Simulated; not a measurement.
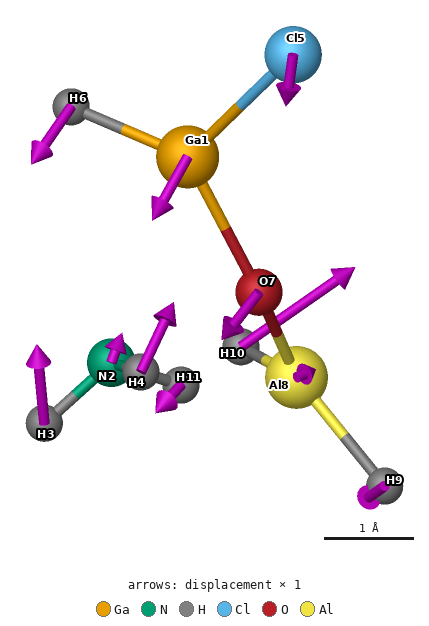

A relaxation of GaAlNH6OCl. The starting structure is drawn; purple arrows show the displacements, at their true length. The two geometries are superimposed by the best rigid fit.

Style: ball-and-stick. Shown from a free direction.

The run was meant to prepare an end point of a later path (reaction) calculation, from a guessed geometry; whether the relaxed structure still is that end point isn't judged here.

These are results of an electronic-structure code, RKS PBE-D4/def2-SVP, not measurements.

Input
```yaml
crystal:
  periodic: [false, false, false]
  atoms:
    - { symbol: Ga, position_ang: [-0.08098, -0.312791, -0.573632] }
    - { symbol: "N", position_ang: [0.197436, -0.133448, 2.517658] }
    - { symbol: H, position_ang: [-0.546209, -0.209679, 3.222917] }
    - { symbol: H, position_ang: [1.050724, 0.181906, 2.994823] }
    - { symbol: Cl, position_ang: [1.834156, 0.536486, -1.137927] }
    - { symbol: H, position_ang: [-1.426823, 0.388724, -0.927571] }
    - { symbol: O, position_ang: [0.069946, -1.960869, 0.125249] }
    - { symbol: Al, position_ang: [-0.554862, -3.560365, 0.048887] }
    - { symbol: H, position_ang: [0.261686, -4.679425, 0.852046] }
    - { symbol: H, position_ang: [-1.907485, -3.846454, -0.774855] }
    - { symbol: H, position_ang: [0.377511, -1.088684, 2.138606] }
basis:
  gaussian: { orbitals: def2-SVP }
hamiltonian:
  xc: pbe
  dispersion: d4
relax:
  f_tol: 0.03
  max_steps: 50
```

Command:
```bash
dft run input.yaml --threads 4 --pin off --max-ram 5120MiB --backend cpu --events-out ev --progress --plain --runs-dir out
```

> What happened in the run?

Over 20 accepted moves (21 points after the start) the energy falls by 21.1 kcal/mol. Largest force component: 0.75 eV/Å at the start, 0.023 eV/Å at the end. The line search rejected the trial step at point 12 of the run, counted from 0. The forces were under the threshold at step 14 (counted from 0), but the run went on from there. The atom that moves furthest after the best rigid fit is H10 (1.59 Å). Largest moves by element: H 1.59 Å, Ga 0.85 Å, O 0.74 Å, Cl 0.63 Å, N 0.36 Å, Al 0.31 Å. Among the contacts that change: Ga1–N2 3.109 → 2.118 Å, Ga1–Cl5 2.170 → 2.214 Å, Ga1–O7 1.796 → 1.824 Å, N2–H11 1.043 → 1.031 Å. New bonds form, among them: Ga1–N2 (3.11 → 2.12 Å). Among the angles between lasting bonds that change: H6–Ga1–O7 125.0° → 121.5°, Cl5–Ga1–H6 121.8° → 119.0°. Among other motions, groups turn about Ga1–O7 by about 60°.

Limits of the set-up: the start holds two separate molecules, 2.2 Å apart at their closest, whose relative position is a soft coordinate.

Timing: the PBE-D4/def2-SVP relaxation behind this (11 atoms in its input) took 39 s of wall time on 4 threads of Arm Neoverse V1, with a peak memory of 0.19 GiB. The host was shared, so the time is rough. The program was a development build.
